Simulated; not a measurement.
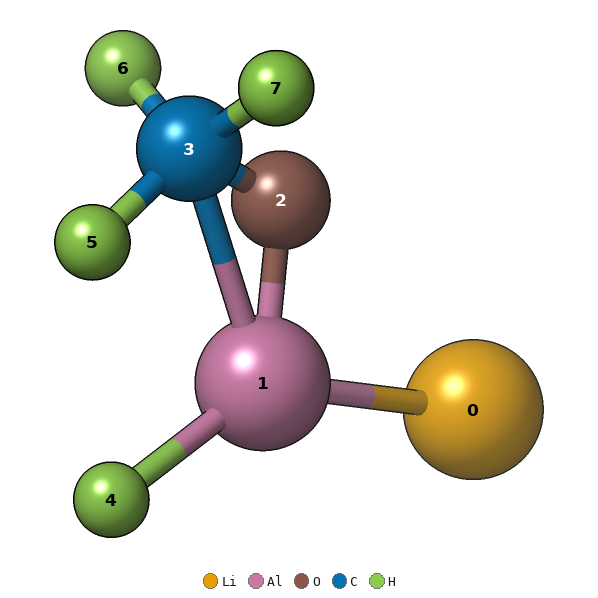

The picture shows the input geometry. Atoms are numbered from 0, in the order of the input.

Input:

```yaml
crystal:
  periodic: [false, false, false]
  atoms:
    - {symbol: Li, position_ang: [-1.245690, 0.370610, -2.526743]}
    - {symbol: Al, position_ang: [0.169446, 0.556957, -0.929995]}
    - {symbol: O, position_ang: [-0.574489, -0.343649, -0.089631]}
    - {symbol: C, position_ang: [-0.094140, -0.453198, 0.817297]}
    - {symbol: H, position_ang: [1.642219, 1.340257, -0.499374]}
    - {symbol: H, position_ang: [0.912108, 0.143965, 0.997499]}
    - {symbol: H, position_ang: [0.094328, -1.541976, 0.763485]}
    - {symbol: H, position_ang: [-0.903782, -0.072966, 1.467461]}
basis:
  gaussian: {orbitals: def2-SVP}
hamiltonian: {xc: pbe, dispersion: d4}
relax: {f_tol: 0.03, max_steps: 250}
```

Command:

```sh
dft run in.yaml --threads 2 --pin off --events-out ev --progress --plain --max-ram 4352MiB
```

Output (its end):

```
862 factors; their error is unknown
mean field -9938.76445278 eV, -365.2428569032 hartree, gradient 1.2e-5 eV, S^2 0.000000; 1 other end points of the search recorded, 0 dependent functions left out
the calculation of the forces begins
reference -9938.76451159 eV, -365.2428590642 hartree; 17, 17 occupied and 58, 58 virtual orbitals, 862 factors
Total energy: -9938.89230379 eV, -365.2475553410 hartree
Atom 0 at    -1.497758    -0.097543    -1.904350 Å, force    -0.000154    -0.000713     0.001062 eV/Å
Atom 1 at     0.622366     1.145921    -1.525082 Å, force     0.000800    -0.001636     0.004870 eV/Å
Atom 2 at    -0.418197    -0.043101    -0.498493 Å, force     0.003943     0.002145     0.000998 eV/Å
Atom 3 at    -0.186846    -0.516300     0.818667 Å, force    -0.009602    -0.004260    -0.004810 eV/Å
Atom 4 at     1.849861     1.463583    -0.461302 Å, force    -0.000047     0.000667    -0.001481 eV/Å
Atom 5 at     0.748688    -0.083911     1.237241 Å, force     0.002833     0.003359    -0.003148 eV/Å
Atom 6 at    -0.091504    -1.625811     0.836116 Å, force     0.003382    -0.003264    -0.000401 eV/Å
Atom 7 at    -1.026611    -0.242838     1.497204 Å, force    -0.001154     0.003702     0.002910 eV/Å
Dipole moment:    -0.850936    -0.632900     0.128071 e Å
```

The run behind this (8 atoms in its input) took 18 s of wall time on 2 threads of Intel Xeon Platinum 8375C. The host was shared, so the time is rough. The program was a development build.
